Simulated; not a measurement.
Run report: Zr₄CuS₈, single-point calculation (part 1 of 2)

- system: Zr₄CuS₈ (slab, 13 atoms in the cell)
- method: DFT PBE+D3(BJ), scalar-relativistic, plane waves, PAW, PAW set soft_1, spin-polarised

Figures and captions count atoms from 1; the log counts them from 0 in places.

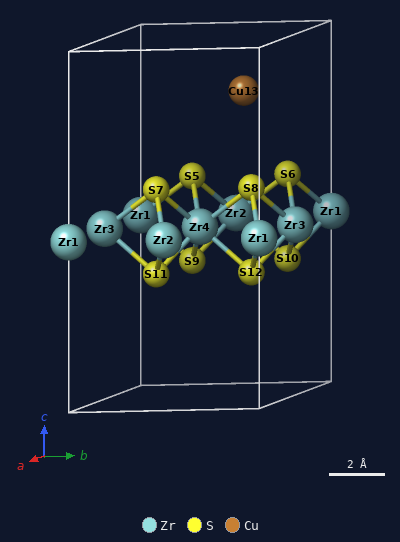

The structure as given in the input (ball-and-stick view of the cell of the calculation, with the vacuum cut short, seen slightly off an axis; atoms are numbered from 1 in the order of the input). An atom can appear more than once, as a periodic image.

**The input**
```yaml
crystal:
  lattice:
    - [7.0834467283, 1.0e-10, 0.0]
    - [-3.5417233642, 6.134444813, 0.0]
    - [0.0, 0.0, 20.4514113258]
  atoms:
    - { symbol: Zr, position: [0.0, 0.0, 0.2726318284] }
    - { symbol: Zr, position: [0.0, 0.5, 0.2726318284] }
    - { symbol: Zr, position: [0.5, 0.0, 0.2726318284] }
    - { symbol: Zr, position: [0.5, 0.5, 0.2726318284] }
    - { symbol: S, position: [0.1666666667, 0.3333333333, 0.3496781328] }
    - { symbol: S, position: [0.1666666667, 0.8333333333, 0.3496781328] }
    - { symbol: S, position: [0.6666666667, 0.3333333333, 0.3496781328] }
    - { symbol: S, position: [0.6666666667, 0.8333333333, 0.3496781328] }
    - { symbol: S, position: [0.1666666667, 0.3333333333, 0.195585524] }
    - { symbol: S, position: [0.1666666667, 0.8333333333, 0.195585524] }
    - { symbol: S, position: [0.6666666667, 0.3333333333, 0.195585524] }
    - { symbol: S, position: [0.6666666667, 0.8333333333, 0.195585524] }
    - { symbol: Cu, position: [0.3333333333, 0.6666666667, 0.5110361901], spin: 1.0 }
basis:
  ecutwfc: 420
kpoints:
  mp_grid: { grid: [6, 6, 1] }
hamiltonian:
  xc: pbe
  pseudopotentials: { kind: paw, paw: { folder: soft_1 } }
  dispersion: d3bj
scf:
  occupations: { method: gaussian, width: 0.05 }
output:
  forces: true
  eigenvalues: true
  populations: true
  write_density: true
  write_potential: true
  elf: true
  volumetric_format: npy
magnetization:
  spin_polarized: true
efield:
  axis: 3
  dipole_correction: true
  ramp_width: 0.04
```

Hardware: 2 threads of AMD EPYC (Zen 5), 32 GiB of memory available, shared host.

Launched with:
```bash
dft run input.yaml --threads 2 --pin off --max-ram 6144MiB --backend cpu --events-out ev --progress --plain --runs-dir out
```

**What the program printed**
```
Engine: dft, x86_64-unknown-linux-gnu
Pseudopotentials: kind: paw
Pseudopotential: Zr, paw, valence charge 12, recommended cutoff 420 eV (normal), [file]
Pseudopotential: S, paw, valence charge 6, recommended cutoff 420 eV (normal), [file]
Pseudopotential: Cu, paw, valence charge 19, recommended cutoff 420 eV (normal), [file]
Functional definition: PBE
  parameter kappa = 0.804
  parameter beta = 0.06672455060314922
  exchange = pbe_x(kappa = kappa, mu = beta*pi^2/3)
  correlation = pbe_c(beta = beta)
Crystal: 13 atoms, lattice volume = 888.675 Å³
Basis set: ecut = 420 eV, 17379 PW (Γ), exchange–correlation on 96×96×288 points (8 copies of the dense FFT grid, shifted against one another)
Bands: 71, of which v1, the nominal top of the filled ones, is band 58 counted from 1 (57 counted from 0)
Symmetry: 6 space group operations
k-points: 7 of 36 (time reversal used)
Non-local potential: Zr, projectors of the file, l = 0: 3, l = 1: 2, l = 2: 2, l = 3: 1
Non-local potential: S, projectors of the file, l = 0: 2, l = 1: 2, l = 2: 1
Non-local potential: Cu, projectors of the file, l = 0: 3, l = 1: 2, l = 2: 3, l = 3: 1
PAW form: soft (Blöchl's): semilocal exchange-correlation on the pseudo side does not see the compensation charge
PAW one-centre angular grid: Zr, 590 points (default); XC on 64 Gauss nodes
PAW one-centre angular grid: S, 110 points (default); XC on 64 Gauss nodes
PAW one-centre angular grid: Cu, 590 points (default); XC on 64 Gauss nodes
Starting moments: Σ|m| = 1 μB on 1 of 13 sites
Initial wavefunctions: pseudopotential atomic-orbital guess
Functional: x = pbe(κ = 0.804, μ = 0.2195149727645171), c = pbe(β = 0.06672455060314922)
SCF iter   1: F=—  HF=-30607.977746 eV  |F-HF|=—  |Δ(HF+E_count)|=         —  Δρ=1.51e-1 (↑7.36e-2 ↓1.51e-1)  dr2=7.74e2  dr2_m=1.25e1  M=3.389 μB ∫|m|=3.410 μB  β_m=1.00  ethr=3.10e-3  p=-0.000 e·Å  D=-2.03e-6 V/Å  ΔV_dip=0.00 eV  dr2_dipole=1.39e2  V_vac-E_F(+/−)=5.46/5.46 eV  ⟨swp⟩=8.0  Hψ=4665  notcnv=0  defer=7
efield: sawtooth ramp at fractional position 0.8333 (placed from the atoms, in the widest stretch of the axis that holds none; the zero of the levels goes with the place), width 0.0400; the density the first Hamiltonian is built on has a dipole p = -0.000 e·Å; the dipole correction subtracts the counter field D = -2.03e-6 V/Å, which shifts the + side's vacuum level by +0.00 eV against the − side's; the planar-averaged density in the ramp window peaks in size at 3.2e-6 e/Å³
preconditioner: auto → Resta (q_TF=auto, 1.940 Å⁻¹)  ε∞=3.0  [insulator: Δε(μ)=0.144 eV  Ē_g=7.584 eV  σ=0.050 eV  W_gap=0.63  n_scr=108 (ndim 8)  ℏωp=10.8 eV  f_vac=0.614  D(μ)=50.61/eV (n_scr^D=512)  ε∞_Penn≈3.0  vacuum switching on, ρ_ref=4.2e-3 e/Å³]
spin=Collinear: Resta preconditioning applied to the charge; magnetization (m = ρ↑ − ρ↓) channel mixes plain (no charge-response kernel on spin).
SCF iter   2: F=—  HF=-30983.720330 eV  |F-HF|=—  |Δ(HF+E_count)|=    3.76e2  Δρ=1.49e-1 (↑7.28e-2 ↓1.49e-1)  dr2=9.90e3  dr2_m=2.48e1  M=0.273 μB ∫|m|=0.550 μB  β_m=0.30  ethr=3.10e-3  p=5.615 e·Å  D=1.14e0 V/Å  ΔV_dip=-23.38 eV  dr2_dipole=1.01e4  V_vac-E_F(+/−)=-7.51/15.88 eV  ⟨swp⟩=33.1  Hψ=26338  notcnv=0  defer=90  κ⁻¹=1.0e0(r=1)
preconditioner: auto → LDOS  [metal: Δε(μ)=0.027 eV  Ē_g=7.001 eV  σ=0.050 eV  W_gap=0.29  n_scr=108 (ndim 8)  ℏωp=10.0 eV  f_vac=0.594  D(μ)=11.43/eV (n_scr^D=50)]
spin=Collinear: LDOS preconditioning applied to the charge; magnetization (m = ρ↑ − ρ↓) channel mixes plain (no charge-response kernel on spin).
SCF iter   3: F=—  HF=-30639.876433 eV  |F-HF|=—  |Δ(HF+E_count)|=    3.44e2  Δρ=1.04e-1 (↑3.36e-2 ↓1.04e-1)  dr2=1.24e2  dr2_m=1.10e1  M=0.013 μB ∫|m|=0.094 μB  β_m=0.30  ethr=3.10e-3  p=0.458 e·Å  D=9.33e-2 V/Å  ΔV_dip=-1.91 eV  dr2_dipole=3.66e0  V_vac-E_F(+/−)=6.01/7.88 eV  ⟨swp⟩=16.7  Hψ=12053  notcnv=0  defer=84  κ⁻¹=9.5e-3(r=2)
SCF iter   4: F=—  HF=-30609.668796 eV  |F-HF|=—  |Δ(HF+E_count)|=    3.02e1  Δρ=6.82e-2 (↑1.97e-2 ↓6.82e-2)  dr2=6.36e1  dr2_m=5.21e0  M=0.052 μB ∫|m|=0.099 μB  β_m=0.30  ethr=3.10e-3  p=-0.297 e·Å  D=-6.05e-2 V/Å  ΔV_dip=1.24 eV  dr2_dipole=3.01e0  V_vac-E_F(+/−)=9.14/7.94 eV  ⟨swp⟩=6.4  Hψ=3160  notcnv=0  defer=105  κ⁻¹=9.6e-5(r=3)
SCF iter   5: F=—  HF=-30596.538603 eV  |F-HF|=—  |Δ(HF+E_count)|=    1.31e1  Δρ=3.28e-2 (↑6.93e-3 ↓3.28e-2)  dr2=1.36e1  dr2_m=2.08e0  M=0.997 μB ∫|m|=0.998 μB  β_m=0.30  ethr=3.10e-3  p=-0.657 e·Å  D=-1.34e-1 V/Å  ΔV_dip=2.74 eV  dr2_dipole=2.55e-1  V_vac-E_F(+/−)=10.27/7.60 eV  ⟨swp⟩=7.8  Hψ=3301  notcnv=0  defer=104  κ⁻¹=2.2e-6(r=4)
SCF iter   6: F=—  HF=-30595.522846 eV  |F-HF|=—  |Δ(HF+E_count)|=    1.02e0  Δρ=1.42e-1 (↑2.03e-2 ↓1.42e-1)  dr2=3.78e2  dr2_m=3.15e1  M=4.579 μB ∫|m|=4.606 μB  β_m=1.00  ethr=3.10e-3  p=-0.621 e·Å  D=-1.27e-1 V/Å  ΔV_dip=2.59 eV  dr2_dipole=7.05e1  V_vac-E_F(+/−)=8.73/6.21 eV  ⟨swp⟩=6.4  Hψ=2360  notcnv=0  defer=103  κ⁻¹=1.4e-6(r=5)
SCF iter   7: F=—  HF=-30584.469671 eV  |F-HF|=—  |Δ(HF+E_count)|=    1.11e1  Δρ=8.89e-2 (↑5.57e-2 ↓8.89e-2)  dr2=1.08e1  dr2_m=4.25e1  M=1.000 μB ∫|m|=1.008 μB  β_m=0.30  ethr=3.10e-3  p=-0.656 e·Å  D=-1.34e-1 V/Å  ΔV_dip=2.73 eV  dr2_dipole=7.85e-2  V_vac-E_F(+/−)=9.56/6.90 eV  ⟨swp⟩=12.0  Hψ=4589  notcnv=0  defer=76  κ⁻¹=9.8e-7(r=6)
SCF iter   8: F=—  HF=-30587.977506 eV  |F-HF|=—  |Δ(HF+E_count)|=    3.51e0  Δρ=6.02e-2 (↑4.11e-2 ↓6.02e-2)  dr2=5.52e0  dr2_m=2.09e1  M=1.000 μB ∫|m|=1.011 μB  β_m=0.30  ethr=3.10e-3  p=-0.575 e·Å  D=-1.17e-1 V/Å  ΔV_dip=2.39 eV  dr2_dipole=4.22e-2  V_vac-E_F(+/−)=8.83/6.51 eV  ⟨swp⟩=2.6  Hψ=1794  notcnv=0  defer=85  κ⁻¹=4.3e-7(r=7)
SCF iter   9: F=—  HF=-30592.378420 eV  |F-HF|=—  |Δ(HF+E_count)|=    4.40e0  Δρ=4.88e-2 (↑2.28e-2 ↓4.88e-2)  dr2=7.74e0  dr2_m=1.04e1  M=1.000 μB ∫|m|=1.011 μB  β_m=0.30  ethr=3.10e-3  p=-0.383 e·Å  D=-7.79e-2 V/Å  ΔV_dip=1.59 eV  dr2_dipole=1.91e-1  V_vac-E_F(+/−)=8.26/6.72 eV  ⟨swp⟩=3.2  Hψ=1687  notcnv=0  defer=87  κ⁻¹=1.9e-7(r=8)
SCF iter  10: F=—  HF=-30594.331812 eV  |F-HF|=—  |Δ(HF+E_count)|=    1.95e0  Δρ=3.82e-2 (↑1.25e-2 ↓3.82e-2)  dr2=8.38e0  dr2_m=5.20e0  M=1.000 μB ∫|m|=1.012 μB  β_m=0.56  ethr=3.10e-3  p=-0.349 e·Å  D=-7.11e-2 V/Å  ΔV_dip=1.45 eV  dr2_dipole=3.75e-1  V_vac-E_F(+/−)=8.20/6.81 eV  ⟨swp⟩=1.8  Hψ=1413  notcnv=0  defer=84
Mixer restart at iter 10: flushing history
spin-set hold released at iteration 10 (site moments contracting): the magnetisation degrees of freedom join the quasi-Newton model from the next iteration; the mixer history was flushed
SCF iter  11: F=—  HF=-30594.027546 eV  |F-HF|=—  |Δ(HF+E_count)|=   3.04e-1  Δρ=1.30e-2 (↑1.09e-2 ↓1.30e-2)  dr2=2.55e0  dr2_m=1.09e0  M=1.000 μB ∫|m|=1.023 μB  β_m=0.39  ethr=3.10e-3  p=-0.078 e·Å  D=-1.59e-2 V/Å  ΔV_dip=0.32 eV  dr2_dipole=3.40e-1  V_vac-E_F(+/−)=7.01/6.73 eV  ⟨swp⟩=3.5  Hψ=1934  notcnv=0  defer=87
density mixer auto → msr1: a metal under ldos (density of states about μ 0.73 of a free-electron gas's, 108 screened modes)
SCF iter  12: F=—  HF=-30593.806924 eV  |F-HF|=—  |Δ(HF+E_count)|=   2.21e-1  Δρ=6.61e-3 (↑1.64e-3 ↓6.61e-3)  dr2=1.36e0  dr2_m=8.48e-2  M=1.000 μB ∫|m|=1.034 μB  β_m=0.41  ethr=2.22e-3  p=0.141 e·Å  D=2.86e-2 V/Å  ΔV_dip=-0.59 eV  dr2_dipole=1.74e-1  V_vac-E_F(+/−)=5.82/6.42 eV  ⟨swp⟩=3.0  Hψ=1723  notcnv=0  defer=94
SCF iter  13: F=—  HF=-30593.560127 eV  |F-HF|=—  |Δ(HF+E_count)|=   2.47e-1  Δρ=2.55e-3 (↑1.84e-3 ↓2.55e-3)  dr2=4.21e-1  dr2_m=2.37e-2  M=1.000 μB ∫|m|=1.039 μB  β_m=0.64  ethr=1.18e-3  p=0.298 e·Å  D=6.07e-2 V/Å  ΔV_dip=-1.24 eV  dr2_dipole=1.22e-1  V_vac-E_F(+/−)=4.87/6.11 eV  ⟨swp⟩=3.3  Hψ=1127  notcnv=0  defer=104
SCF iter  14: F=—  HF=-30593.582604 eV  |F-HF|=—  |Δ(HF+E_count)|=   2.25e-2  Δρ=3.81e-3 (↑3.81e-3 ↓1.40e-3)  dr2=2.30e0  dr2_m=2.93e-2  M=0.403 μB ∫|m|=0.529 μB  β_m=0.46  ethr=3.66e-4  p=0.271 e·Å  D=5.52e-2 V/Å  ΔV_dip=-1.13 eV  dr2_dipole=7.90e-1  V_vac-E_F(+/−)=4.77/5.90 eV  ⟨swp⟩=4.9  Hψ=2159  notcnv=0  defer=116  recentre
SCF iter  15: F=—  HF=-30593.554906 eV  |F-HF|=—  |Δ(HF+E_count)|=   2.77e-2  Δρ=1.48e-3 (↑1.48e-3 ↓6.71e-4)  dr2=2.28e-1  dr2_m=5.86e-3  M=1.000 μB ∫|m|=1.029 μB  β_m=0.44  ethr=3.66e-4  p=0.300 e·Å  D=6.11e-2 V/Å  ΔV_dip=-1.25 eV  dr2_dipole=7.39e-2  V_vac-E_F(+/−)=4.75/6.00 eV  ⟨swp⟩=5.3  Hψ=1390  notcnv=0  defer=107
SCF iter  16: F=—  HF=-30593.536558 eV  |F-HF|=—  |Δ(HF+E_count)|=   1.83e-2  Δρ=5.19e-4 (↑5.19e-4 ↓2.80e-4)  dr2=3.79e-2  dr2_m=6.93e-4  M=0.981 μB ∫|m|=1.016 μB  β_m=0.48  ethr=1.98e-4  p=0.288 e·Å  D=5.87e-2 V/Å  ΔV_dip=-1.20 eV  dr2_dipole=1.35e-2  V_vac-E_F(+/−)=4.71/5.91 eV  ⟨swp⟩=6.6  Hψ=1774  notcnv=0  defer=84
SCF iter  17: F=—  HF=-30593.536108 eV  |F-HF|=—  |Δ(HF+E_count)|=   4.49e-4  Δρ=2.69e-4 (↑2.69e-4 ↓1.41e-4)  dr2=3.76e-3  dr2_m=2.56e-4  M=0.944 μB ∫|m|=0.988 μB  β_m=0.70  ethr=3.30e-5  p=0.275 e·Å  D=5.60e-2 V/Å  ΔV_dip=-1.15 eV  dr2_dipole=1.50e-3  V_vac-E_F(+/−)=4.75/5.90 eV  ⟨swp⟩=2.9  Hψ=1095  notcnv=0  defer=77
SCF iter  18: F=—  HF=-30593.536667 eV  |F-HF|=—  |Δ(HF+E_count)|=   5.58e-4  Δρ=1.21e-4 (↑1.21e-4 ↓6.87e-5)  dr2=5.81e-4  dr2_m=5.89e-5  M=0.973 μB ∫|m|=1.023 μB  β_m=0.72  ethr=3.27e-6  p=0.278 e·Å  D=5.67e-2 V/Å  ΔV_dip=-1.16 eV  dr2_dipole=1.03e-4  V_vac-E_F(+/−)=4.75/5.91 eV  ⟨swp⟩=2.7  Hψ=1277  notcnv=0  defer=72
SCF iter  19: F=—  HF=-30593.536866 eV  |F-HF|=—  |Δ(HF+E_count)|=   1.99e-4  Δρ=1.08e-4 (↑1.08e-4 ↓3.56e-5)  dr2=1.34e-3  dr2_m=3.02e-5  M=0.983 μB ∫|m|=1.042 μB  β_m=0.65  ethr=5.05e-7  p=0.279 e·Å  D=5.69e-2 V/Å  ΔV_dip=-1.16 eV  dr2_dipole=6.43e-4  V_vac-E_F(+/−)=4.74/5.90 eV  ⟨swp⟩=2.6  Hψ=1525  notcnv=0  defer=68  recentre
SCF iter  20: F=—  HF=-30593.536873 eV  |F-HF|=—  |Δ(HF+E_count)|=   7.93e-6  Δρ=8.90e-5 (↑8.90e-5 ↓1.60e-5)  dr2=9.91e-4  dr2_m=1.49e-5  M=0.987 μB ∫|m|=1.050 μB  β_m=0.61  ethr=5.05e-7  p=0.282 e·Å  D=5.75e-2 V/Å  ΔV_dip=-1.18 eV  dr2_dipole=3.52e-4  V_vac-E_F(+/−)=4.73/5.91 eV  ⟨swp⟩=2.1  Hψ=1005  notcnv=0  defer=68
SCF iter  21: F=—  HF=-30593.536846 eV  |F-HF|=—  |Δ(HF+E_count)|=   2.75e-5  Δρ=2.18e-5 (↑2.18e-5 ↓1.03e-5)  dr2=2.91e-5  dr2_m=1.69e-6  M=0.991 μB ∫|m|=1.056 μB  β_m=0.62  ethr=5.05e-7  p=0.284 e·Å  D=5.78e-2 V/Å  ΔV_dip=-1.18 eV  dr2_dipole=1.01e-5  V_vac-E_F(+/−)=4.73/5.91 eV  ⟨swp⟩=1.7  Hψ=937  notcnv=0  defer=68
SCF iter  22: F=—  HF=-30593.537212 eV  |F-HF|=—  |Δ(HF+E_count)|=   3.66e-4  Δρ=9.12e-6 (↑9.12e-6 ↓4.16e-6)  dr2=1.01e-5  dr2_m=1.83e-7  M=0.990 μB ∫|m|=1.054 μB  β_m=0.66  ethr=2.53e-8  p=0.284 e·Å  D=5.78e-2 V/Å  ΔV_dip=-1.18 eV  dr2_dipole=3.53e-6  V_vac-E_F(+/−)=4.73/5.91 eV  ⟨swp⟩=2.4  Hψ=1308  notcnv=0  defer=70
SCF iter  23: F=—  HF=-30593.537213 eV  |F-HF|=—  |Δ(HF+E_count)|=   6.87e-7  Δρ=3.62e-6 (↑3.62e-6 ↓3.39e-6)  dr2=3.45e-7  dr2_m=1.12e-8  M=0.990 μB ∫|m|=1.054 μB  β_m=0.56  ethr=8.80e-9  p=0.284 e·Å  D=5.77e-2 V/Å  ΔV_dip=-1.18 eV  dr2_dipole=4.49e-9  V_vac-E_F(+/−)=4.73/5.91 eV  ⟨swp⟩=1.9  Hψ=977  notcnv=0  defer=69
SCF iter  24: F=—  HF=-30593.537213 eV  |F-HF|=—  |Δ(HF+E_count)|=   2.52e-8  Δρ=2.05e-6 (↑2.05e-6 ↓1.65e-6)  dr2=1.33e-7  dr2_m=7.06e-9  M=0.990 μB ∫|m|=1.055 μB  β_m=0.47  ethr=3.00e-10  p=0.284 e·Å  D=5.77e-2 V/Å  ΔV_dip=-1.18 eV  dr2_dipole=1.92e-8  V_vac-E_F(+/−)=4.73/5.91 eV  ⟨swp⟩=3.2  Hψ=1939  notcnv=0  defer=68
SCF iter  25: F=—  HF=-30593.537213 eV  |F-HF|=—  |Δ(HF+E_count)|=   1.31e-8  Δρ=6.44e-7 (↑6.44e-7 ↓6.30e-7)  dr2=4.34e-9  dr2_m=2.67e-9  M=0.990 μB ∫|m|=1.055 μB  β_m=0.54  ethr=8.70e-11  p=0.284 e·Å  D=5.77e-2 V/Å  ΔV_dip=-1.18 eV  dr2_dipole=6.01e-10  V_vac-E_F(+/−)=4.73/5.91 eV  ⟨swp⟩=36.4  Hψ=11911  notcnv=0
SCF iter  26: F=—  HF=-30593.537213 eV  |F-HF|=—  |Δ(HF+E_count)|=   1.27e-8  Δρ=2.62e-7 (↑2.60e-7 ↓2.62e-7)  dr2=1.82e-9  dr2_m=4.70e-10  M=0.990 μB ∫|m|=1.055 μB  β_m=0.58  ethr=3.77e-12  p=0.284 e·Å  D=5.78e-2 V/Å  ΔV_dip=-1.18 eV  dr2_dipole=6.41e-10  V_vac-E_F(+/−)=4.73/5.91 eV  ⟨swp⟩=8.9  Hψ=5825  notcnv=0
SCF iter  27: F=-30593.537213 eV  HF=-30593.537213 eV  |F-HF|=1.24e-10  |Δ(HF+E_count)|=   1.81e-9  Δρ=9.69e-8 (↑8.72e-8 ↓9.69e-8)  dr2=2.33e-10  dr2_m=5.32e-11  M=0.990 μB ∫|m|=1.055 μB  ethr=1.59e-12  p=0.284 e·Å  D=5.77e-2 V/Å  ΔV_dip=-1.18 eV  dr2_dipole=1.31e-11  V_vac-E_F(+/−)=4.73/5.91 eV  ⟨swp⟩=8.1  Hψ=5568  notcnv=0
SCF 1 converged in 27 iterations: F = -30593.537213 eV  dr2 = 2.33e-10
  greatest PAW one-centre occupation: 1.000 electrons in one spin orbital (limit 2), on the Cu atom at site 12 (counted from 0), in its partial waves of l = 0
```

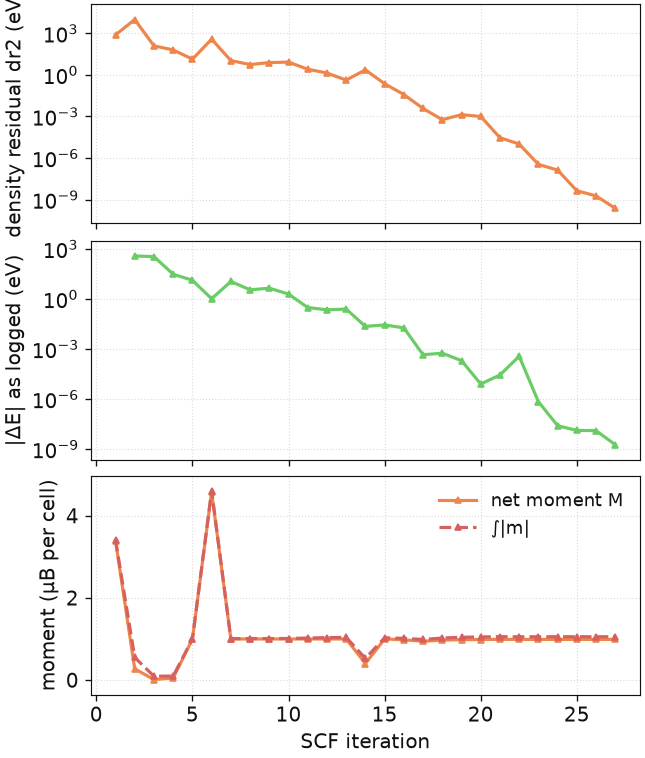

Convergence of the self-consistent field: density residual dr2, size of the energy change and magnetic moment against the SCF iteration. The residual falls unevenly and jumps up by a factor of two or more 4 times on the way down. The net moment goes from 3.4 to 1.0 μB per cell, with excursions between 0.0 and 4.6 on the way.

Timing: the PBE+D3(BJ) single point behind this (13 atoms in its input) needed 46 s on 2 threads of AMD EPYC 9R45 (Zen 5). The machine was shared, and the program was a development build.
